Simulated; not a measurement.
A series of runs on AlAs (honeycomb monolayer).

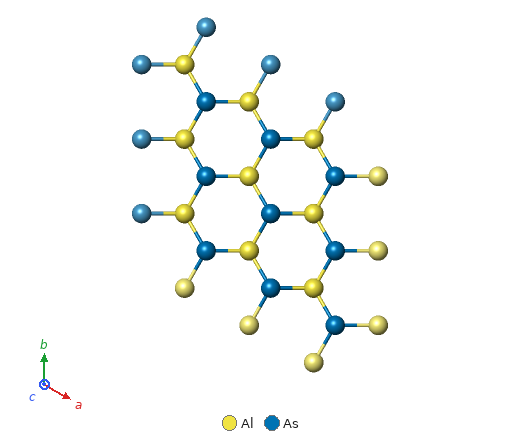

The structure (aluminium yellow, arsenic blue). 3×3×1 cells are drawn. Some periodic images of atoms are drawn too.

The cell holds 2 atoms: 1 Al and 1 As. Cell: a = 4.057 Å, b = 4.057 Å, c = 24.100 Å, α = 90.0°, β = 90.0°, γ = 120.0°. Vacuum lies along c.

```xyz
2
Lattice="4.0571 0.0000 0.0000 -2.0286 3.5136 0.0000 0.0000 0.0000 24.1000" Properties=species:S:1:pos:R:3
Al    0.0000    2.3424   11.8318
As    2.0286    1.1712   12.2682
```

The structure was relaxed with PBE. The runs that relaxed it are not among those shown.

G0W0 on PBE, 6×6×1 mesh, PAW set soft_1 files, bands and screening cutoff raised together. Program: an electronic-structure code.

| run | 1000 / bands | G0W0 gap (eV) |
| --- | --- | --- |
| 1232 bands, 135 eV | 0.8117 | 3.180 |
| 675 bands, 90 eV | 1.481 | 3.178 |
| 118 bands, 27 eV | 8.475 | 3.071 |

**Question.** Fit the values against 1000 / bands by a straight line and predict the withheld run, 318 bands, 54 eV (1000 / bands = 3.145). How good is the prediction?

Least squares: the means are x = 3.589 and y = 3.143 eV; Σ(x − x̄)(y − ȳ) = -0.5289 and Σ(x − x̄)² = 36.02, so the slope is -0.01468.

G0W0: 3.196 −0.01468 x eV, with an r.m.s. residual of 0.003 eV. It predicts 3.150 eV; the run gave 3.143 eV, a miss of −0.007 eV, 6 % of the range of the series. The prediction is good.

With all rows in place the slope between neighbours lies between -0.02108 and -0.002692, so the series is no line and its intercept is not to be trusted; the two rows nearest to it give 3.182 eV.

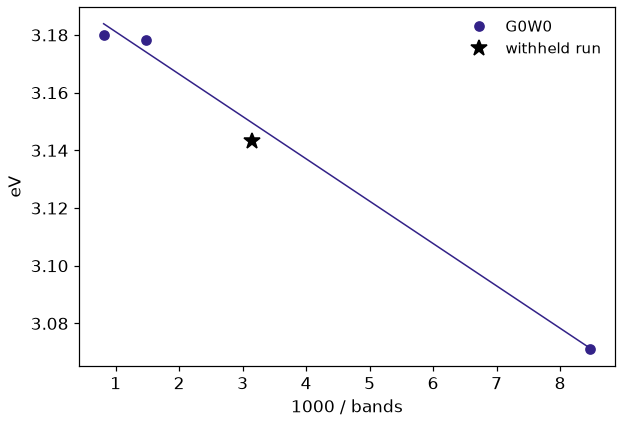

The fit and the withheld run.

Limits: not at the basis limit; coarse mesh for a sheet; no spin-orbit coupling.

Measured cost of this study's runs, whether or not they are used above (G0W0, PBE, AlAs, 2 atoms, k-mesh 6×6×1, cutoff 420 eV, contour deformation), all on 8 threads of Arm Neoverse V1, shared host:

| empty bands | screening cutoff | wall time |
| --- | --- | --- |
| 666 | 90 eV | 4.6 min |
| 109 | 27 eV | 11 s |
| 309 | 54 eV | 55 s |
| 1223 | 135 eV | 23 min |

[Paths, hosts, dates, memory and timing lines, banners, echoed tables and standing remarks are left out of the program output.]

[Logs are printed without paths, hosts, clocks, repeated set-up lines and the standing remarks that a program may print on its own settings, such as how far it seeks lower states.]

[Runs of the session that timed out or met a known fault of the program may be left out.]

[Cells called generated may have been cut or substituted from an entry of the Crystallography Open Database or the Materials Project.]

[Hosts, paths, dates, database ids (printed as entryN), source tags and the programs' standing remarks are cut or masked in the printed files.]
